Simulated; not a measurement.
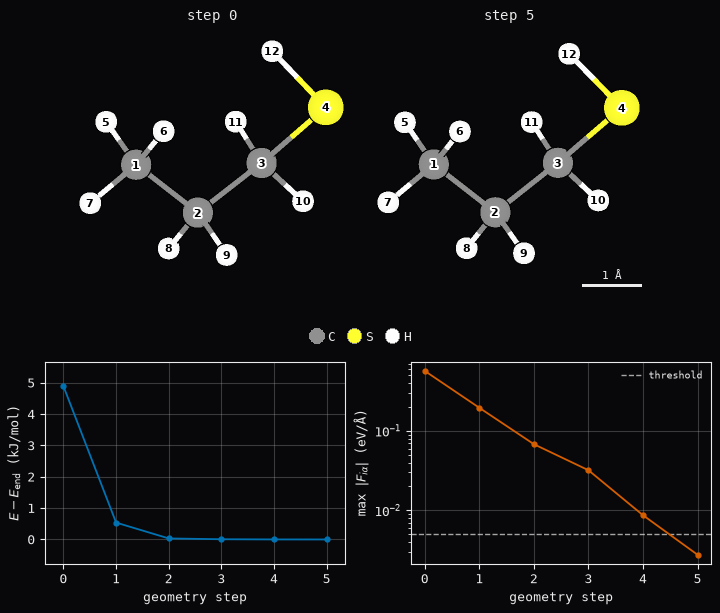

First and last geometry of a relaxation of C3H8S, with the history of the run. A ball-and-stick model, seen at a tilt.

The start comes from PBE-D4/def2-SVP.

Level of theory: RKS PBE0-D4/def2-TZVP.

The input:
```yaml
crystal:
  periodic: [false, false, false]
  atoms:
    - {symbol: C, position_ang: [-1.297080, -0.384430, -0.269691]}
    - {symbol: C, position_ang: [0.046305, -0.736405, 0.367759]}
    - {symbol: C, position_ang: [1.189928, 0.209667, -0.008671]}
    - {symbol: S, position_ang: [0.999839, 1.943795, 0.577975]}
    - {symbol: H, position_ang: [-1.228235, -0.364438, -1.378397]}
    - {symbol: H, position_ang: [-1.645148, 0.613987, 0.067323]}
    - {symbol: H, position_ang: [-2.080854, -1.119018, 0.003552]}
    - {symbol: H, position_ang: [0.346464, -1.765280, 0.066188]}
    - {symbol: H, position_ang: [-0.054028, -0.751646, 1.474444]}
    - {symbol: H, position_ang: [2.139415, -0.123878, 0.457706]}
    - {symbol: H, position_ang: [1.361076, 0.218884, -1.105826]}
    - {symbol: H, position_ang: [0.040017, 2.313563, -0.312963]}
basis:
  gaussian: {orbitals: def2-TZVP}
hamiltonian: {xc: pbe0, dispersion: d4}
relax: {f_tol: 0.005, max_steps: 150}
```

Q: Did the run converge, and what did it change?

A: It converged. The atom that moves furthest after the best rigid fit is H12 (0.050 Å). Largest moves by element: H 0.050 Å, S 0.033 Å, C 0.015 Å. Among the contacts that change: C3–S4 1.841 → 1.814 Å, S4–H12 1.361 → 1.342 Å, C1–H5 1.111 → 1.094 Å, C2–H8 1.113 → 1.097 Å. Over 5 geometry steps the energy falls by 4.89 kJ/mol. The largest force component goes from 0.57 to 0.0028 eV/Å.

Cost: a run of the PBE0-D4/def2-TZVP relaxation behind this (12 atoms in its input) took 14 s (wall time) on 4 threads of Intel Xeon Platinum 8488C. The command was `dft run in.yaml --threads 4 --pin off --events-out ev --progress --plain --max-ram 10444MiB`. The host was shared, and the program was a development build.
